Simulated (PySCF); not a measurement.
## CH$_{4}$AlCl: frequency calculation

- system: CH$_{4}$AlCl
- method: RKS PBE0-D4/def2-SVP, density fitting (PySCF 2.14.0)

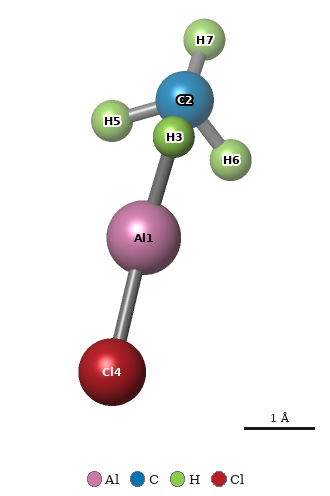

Figure 1. The structure as given in the input (ball-and-stick view, seen at an oblique angle; atoms are numbered from 1 in the order of the input). Sticks mark near contacts.

**Results in brief**

- outcome: converged
- total energy: −20203.9414 eV
- hardware: 4 threads of INTEL XEON PLATINUM @ 2.10GHz, 23 GiB of memory available, shared host
- wall time: 28 s (CPU time 95 s)
- peak memory: 1 GiB

**The input**
```python
import json, numpy as np
from pyscf import gto, scf, dft, mp, cc
EV, BOHR = 27.211386245988, 0.529177210903
mol = gto.M(atom="""
Al -0.260200 -1.137700 0.599300
C 0.125500 0.938600 -0.614700
H -0.952400 -0.410000 -0.567900
Cl -0.201600 -2.672700 1.983000
H 1.002400 0.275100 -0.733400
H -0.013700 1.123100 0.468500
H 0.300000 1.883600 -1.134800
""", basis="def2-svp", charge=0, spin=0, max_memory=7225, verbose=0)
def mean_field(mol, dm=None):
    mf = dft.RKS(mol, xc="pbe0").density_fit()
    mf.conv_tol = 1e-9; mf.grids.level = 4
    mf.kernel(dm0=dm)
    if not mf.converged: mf = mf.newton().run(mf.mo_coeff, mf.mo_occ)
    assert mf.converged
    return mf
def d4(mol):
    from pyscf.dispersion.dftd4 import DFTD4Dispersion
    real = gto.M(atom=[(mol.atom_pure_symbol(i), mol.atom_coord(i)) for i in range(7)], unit='B', charge=mol.charge, spin=None, basis='def2-svp', verbose=0)
    r = DFTD4Dispersion(real, xc="pbe0", atm=True).get_dispersion(grad=True); return r["energy"], r["gradient"]
def energy_and_gradient(mol, dm=None):
    mf = mean_field(mol, dm); e, g = d4(mol)
    return mf, (mf.e_tot + e) * EV, (mf.nuc_grad_method().kernel()[:7] + g) * EV / BOHR
out = {}
from pyscf.hessian import thermo
mf = mean_field(mol); n = mol.natm; h = mf.Hessian().kernel(); x0 = mol.atom_coords()
for i in range(n):
    for a in range(3):
        g = []
        for s in (1, -1):
            x = x0.copy(); x[i, a] += s * 0.005; g.append(d4(mol.set_geom_(x, unit='B', inplace=False))[1])
        h[i, :, a, :] += (g[0] - g[1]) / 0.01
for i in range(n): h[i, i] -= h[i].sum(0)  # translational sum rule: the analytic Hessian lacks the grid's response
w = thermo.harmonic_analysis(mol, h, imaginary_freq=False)['freq_wavenumber']; r = w[w > 0] * 1.239842e-4; T = [298.15, 498.15, 698.15, 898.15]
print("Vibrations: " + " ".join(f"{a:.2f}" for a in w) + f" cm⁻¹, zero-point energy {r.sum() / 2:.6f} eV")
A = [r.sum() / 2 + 8.617333e-5 * t * np.log(1 - np.exp(-r / 8.617333e-5 / t)).sum() for t in T]
out.update(energy=(mf.e_tot + d4(mol)[0]) * EV, converged=True, hessian=(h.transpose(0, 2, 1, 3).reshape(3 * n, -1) * EV / BOHR**2).round(5).tolist(), temperatures=T, free_energy=A)
out['s2'] = mf.spin_square()[0]; out['nelec'] = mol.nelec
print(f"Total energy {out['energy']:.6f} eV, <S^2> {out['s2']:.4f}")
json.dump(out, open("out.json", "w"), default=float)
```

Command:
```bash
OMP_NUM_THREADS=4 python run.py
```

**What the program printed**
```
Vibrations: -1295.31 -365.57 -182.96 -73.10 281.34 568.68 686.13 858.46 1017.33 1346.07 1411.77 2096.72 2966.30 3096.32 3220.05 cm⁻¹, zero-point energy 1.087910 eV
Total energy -20203.941401 eV, <S^2> 0.0000
```

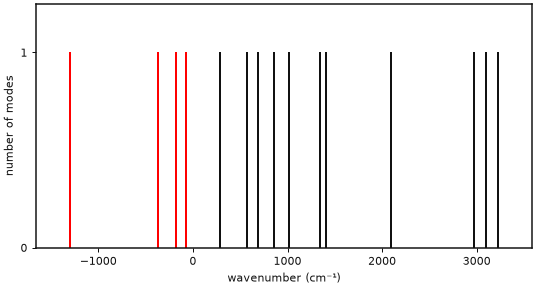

Figure 2. Harmonic vibrational wavenumbers from the force constants; neighbouring modes closer than 21 cm⁻¹ are counted in one stick, and imaginary ones are drawn at negative wavenumbers. 15 modes from 1295i to 3220 cm⁻¹, 4 imaginary beyond 8i (1295i, 366i, 183i, 73i cm⁻¹): not a minimum.

Hardware: 4 threads of Intel Xeon Platinum 8581C. The machine was shared with other jobs.
